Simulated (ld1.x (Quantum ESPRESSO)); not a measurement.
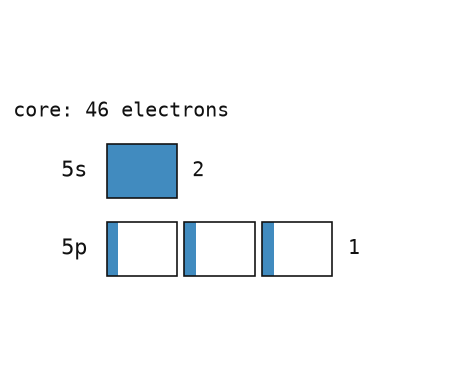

*The valence shells of the reference configuration: a box for each of the 2l + 1 orbitals, shaded by the share of the shell that is filled, with the electron count at the right.*

Sb: pseudopotential generation

- system: antimony (Sb, Z = 51), core [Kr] 4d10, reference valence 5s2 5p1 (an ion of charge +2), valence charge 5.
- method: TM potential, LDA (PZ), scalar-relativistic, made with ld1.x (Quantum ESPRESSO) 7.5

## Input
```
 &input
   title='Sb', zed=51., rel=1, dft='PZ', iswitch=3,
   config='[Kr] 4d10 5s2 5p1',
   nld=2, rlderiv=1.90, eminld=-4.0, emaxld=5.0, deld=0.02
 /
 &inputp
   pseudotype=2, tm=.true., lloc=0,
   nlcc=.true., new_core_ps=.true.,
   file_pseudopw='Sb.UPF', file_wfcaegen='ae.wfc', file_wfcncgen='nc.wfc', file_beta='beta', file_chi='chi'
 /
2
5P  2  1   1.00   0.00  1.75  1.75  0.0
5S  1  0   2.00   0.00  0.94  0.94  0.0
 &test
   configts(1)='5s2 5p1'
 /
```

Command:
```bash
ld1.x < Sb.in > Sb.out
```

## Log
```
     Program LD1 v.7.5
     --------------------------- All-electron run ----------------------------

     Sb
     scalar relativistic calculation

     atomic number is 51.00
     dft =PZ   lsd =0 sic =0 latt =0  beta=0.20 tr2=1.0E-14
     Exchange-correlation= PZ
                           (   1   1   0   0   0   0   0)
     mesh =1243 r(mesh) =  98.80758 a.u. xmin = -7.00 dx = 0.01250
     1 Ry =  13.60569312 eV, c = 137.03599908

     n l     nl                  e(Ry)          e(Ha)          e(eV)
     1 0     1S 1( 2.00)     -2226.2471     -1113.1235    -30289.6345
     2 0     2S 1( 2.00)      -340.0008      -170.0004     -4625.9470
     2 1     2P 1( 6.00)      -305.5567      -152.7784     -4157.3109
     3 0     3S 1( 2.00)       -67.7197       -33.8598      -921.3729
     3 1     3P 1( 6.00)       -56.4905       -28.2453      -768.5927
     4 0     4S 1( 2.00)       -12.2766        -6.1383      -167.0323
     4 1     4P 1( 6.00)        -8.8292        -4.4146      -120.1279
     3 2     3D 1(10.00)       -39.3037       -19.6519      -534.7541
     4 2     4D 1(10.00)        -3.8208        -1.9104       -51.9847
     5 0     5S 1( 2.00)        -2.1917        -1.0959       -29.8199
     5 1     5P 1( 1.00)        -1.5003        -0.7502       -20.4128

     final scf error:  6.2E-15 reached in  35 iterations

     Etot =  -12950.113182 Ry,   -6475.056591 Ha, -176195.265863 eV

     Ekin =   13541.314793 Ry,    6770.657396 Ha,  184238.973552 eV
     Encl =  -31265.633530 Ry,  -15632.816765 Ha, -425390.615109 eV
     Eh   =    5102.297691 Ry,    2551.148846 Ha,   69420.296609 eV
     Exc  =    -328.092136 Ry,    -164.046068 Ha,   -4463.920914 eV

     normalization and overlap integrals

     s(1S/1S) =  1.000000  <r> =   0.0284  <r2> =    0.0011  r(max) =   0.0184
     s(2S/2S) =  1.000000  <r> =   0.1227  <r2> =    0.0178  r(max) =   0.1034
     s(2P/2P) =  1.000000  <r> =   0.1072  <r2> =    0.0140  r(max) =   0.0826
     s(3S/3S) =  1.000000  <r> =   0.3311  <r2> =    0.1253  r(max) =   0.2991
     s(3P/3P) =  1.000000  <r> =   0.3292  <r2> =    0.1257  r(max) =   0.2954
     s(4S/4S) =  1.000000  <r> =   0.7905  <r2> =    0.7072  r(max) =   0.7176
     s(4P/4P) =  1.000000  <r> =   0.8520  <r2> =    0.8291  r(max) =   0.7639
     s(3D/3D) =  1.000000  <r> =   0.3056  <r2> =    0.1108  r(max) =   0.2449
     s(4D/4D) =  1.000000  <r> =   1.0263  <r2> =    1.2423  r(max) =   0.8442
     s(5S/5S) =  1.000000  <r> =   2.0811  <r2> =    4.8724  r(max) =   1.8325
     s(5P/5P) =  1.000000  <r> =   2.4802  <r2> =    6.9488  r(max) =   2.1558

     ------------------------ End of All-electron run ------------------------

     --------------------- Generating NC pseudopotential ---------------------

      Generating local pot.: lloc=0, matching radius rcloc =   0.9400
     Message from routine find_coeff:
     giving up minimization, the error is still 0.2563E+03

      Computing core charge for nlcc:

       r > 1.64 : true rho core
      Core charge pseudized with two Bessel functions
      Integrated core pseudo-charge :  13.96

      Wfc   5P  rcut= 1.765  Using Troullier-Martins method

         NaN

       Warning: n=1, l=0 expected 0 nodes, found *
       Setting wfc to zero for this iteration
       (This warning will only be printed once per wavefunction)

       Warning: n=2, l=1 expected 0 nodes, found *
       Setting wfc to zero for this iteration
       (This warning will only be printed once per wavefunction)

     ------------------- End of pseudopotential generation -------------------

     --------------------------- All-electron run ----------------------------

     Sb
     scalar relativistic calculation

     atomic number is 51.00
     dft =PZ   lsd =0 sic =0 latt =0  beta=0.20 tr2=1.0E-14
     Exchange-correlation= PZ
                           (   1   1   0   0   0   0   0)
     mesh =1243 r(mesh) =  98.80758 a.u. xmin = -7.00 dx = 0.01250
     1 Ry =  13.60569312 eV, c = 137.03599908

     n l     nl                  e(Ry)          e(Ha)          e(eV)
     1 0     1S 1( 2.00)     -2226.2471     -1113.1235    -30289.6345
     2 0     2S 1( 2.00)      -340.0008      -170.0004     -4625.9470
     2 1     2P 1( 6.00)      -305.5567      -152.7784     -4157.3109
     3 0     3S 1( 2.00)       -67.7197       -33.8598      -921.3729
     3 1     3P 1( 6.00)       -56.4905       -28.2453      -768.5927
     4 0     4S 1( 2.00)       -12.2766        -6.1383      -167.0323
     4 1     4P 1( 6.00)        -8.8292        -4.4146      -120.1279
     3 2     3D 1(10.00)       -39.3037       -19.6519      -534.7541
     4 2     4D 1(10.00)        -3.8208        -1.9104       -51.9847
     5 0     5S 1( 2.00)        -2.1917        -1.0959       -29.8199
     5 1     5P 1( 1.00)        -1.5003        -0.7502       -20.4128

     final scf error:  6.2E-15 reached in  35 iterations

     Etot =  -12950.113182 Ry,   -6475.056591 Ha, -176195.265863 eV

     Ekin =   13541.314793 Ry,    6770.657396 Ha,  184238.973552 eV
     Encl =  -31265.633530 Ry,  -15632.816765 Ha, -425390.615109 eV
     Eh   =    5102.297691 Ry,    2551.148846 Ha,   69420.296609 eV
     Exc  =    -328.092136 Ry,    -164.046068 Ha,   -4463.920914 eV

     normalization and overlap integrals

     s(1S/1S) =  1.000000  <r> =   0.0284  <r2> =    0.0011  r(max) =   0.0184
     s(2S/2S) =  1.000000  <r> =   0.1227  <r2> =    0.0178  r(max) =   0.1034
     s(2P/2P) =  1.000000  <r> =   0.1072  <r2> =    0.0140  r(max) =   0.0826
     s(3S/3S) =  1.000000  <r> =   0.3311  <r2> =    0.1253  r(max) =   0.2991
     s(3P/3P) =  1.000000  <r> =   0.3292  <r2> =    0.1257  r(max) =   0.2954
     s(4S/4S) =  1.000000  <r> =   0.7905  <r2> =    0.7072  r(max) =   0.7176
     s(4P/4P) =  1.000000  <r> =   0.8520  <r2> =    0.8291  r(max) =   0.7639
     s(3D/3D) =  1.000000  <r> =   0.3056  <r2> =    0.1108  r(max) =   0.2449
     s(4D/4D) =  1.000000  <r> =   1.0263  <r2> =    1.2423  r(max) =   0.8442
     s(5S/5S) =  1.000000  <r> =   2.0811  <r2> =    4.8724  r(max) =   1.8325
     s(5P/5P) =  1.000000  <r> =   2.4802  <r2> =    6.9488  r(max) =   2.1558

     ------------------------ End of All-electron run ------------------------

     Computing logarithmic derivative in   1.89069
     Message from routine run_pseudo:
     Warning: convergence not achieved
     Computing logarithmic derivative in   1.89069
     Computing the partial wave expansion
       no projector for channel:   0
     R is outside the sphere for l=    1 j= 0.00

     ---------------------- Testing the pseudopotential ----------------------

     Sb
     scalar relativistic calculation

     atomic number is 51.00   valence charge is  5.00
     dft =PZ   lsd =0 sic =0 latt =0  beta=0.20 tr2=1.0E-14
     mesh =1243 r(mesh) =  98.80758 xmin = -7.00 dx = 0.01250

     n l     nl             e AE (Ry)        e PS (Ry)    De AE-PS (Ry)
     1 0     5S   1( 2.00)       -2.19172       -2.19172        0.00000
     2 1     5P   1( 1.00)       -1.50031       -1.50031        0.00000

     eps =     NaN  iter =201

     Etot =  -12950.113182 Ry,   -6475.056591 Ha, -176195.265863 eV
     Etotps =          NaN Ry,            NaN Ha,            NaN eV

     Ekin =            NaN Ry,            NaN Ha,            NaN eV
     Encl =            NaN Ry,            NaN Ha,            NaN eV
     Ehrt =       0.000000 Ry,       0.000000 Ha,       0.000000 eV
     Ecxc =     -23.149817 Ry,     -11.574909 Ha,    -314.969312 eV
     (Ecc =     -23.149817 Ry,     -11.574909 Ha,    -314.969312 eV)

     ---------------------- End of pseudopotential test ----------------------
```

## What the run reported

| quantity | value |
| --- | --- |
| outcome | not converged |
| hardware | 1 CPU thread, shared host |
| wall time | 1.7 s |

## Diagnosis

The pseudo-atom did not reach self-consistency. The 5s radius (0.940 bohr) lies inside the outermost all-electron node (0.946 bohr).
